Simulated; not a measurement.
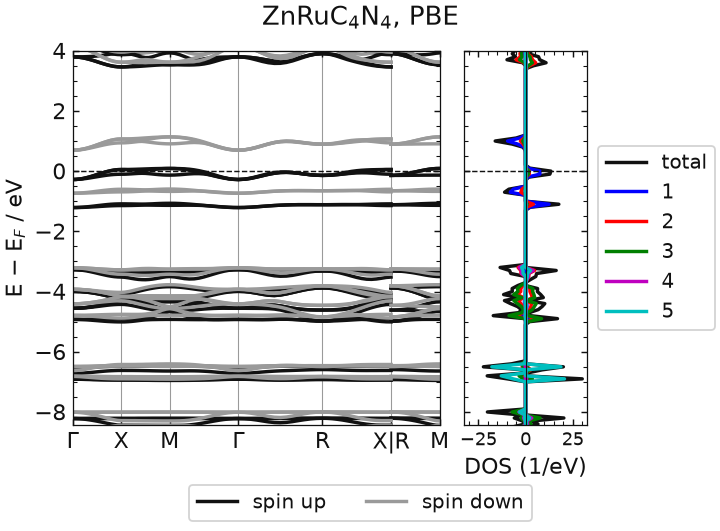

Band structure and density of states. Energies are counted from the Fermi level. The partial curves are projected on Löwdin-orthogonalised atomic shells. Spin-down states are drawn negative.

System: ZnRuC₄N₄, space group P-43m (No. 215), 10 atoms in the cell.

DFT PBE, scalar-relativistic, plane waves, PAW, spin-polarised, 6×6×6 k mesh.

The numbered curves are projections. Which is which? The candidates: C 2p, C 2s, N 2p, Ru 4d, Zn 3d.

1 is Ru 4d; 2 is C 2p; 3 is N 2p; 4 is C 2s; 5 is Zn 3d.

Metal or insulator? Look at both spins.

A half-metal: spin-up bands cross the Fermi level, while the spin-down bands leave a gap of 1.29 eV along the path around it. The cell's moment is 2.0 μB, a whole number as a half-metal requires.

The structure is an invented one, so it need not be a known or stable phase.

Cost: the run behind this (10 atoms in its input, 2 SCF iterations) took 5.7 min of wall time on one thread of Intel Xeon Platinum 8223CL (Skylake/Cascade Lake), with a peak memory of 1.2 GiB. The host was shared with other jobs. The program was a development build.
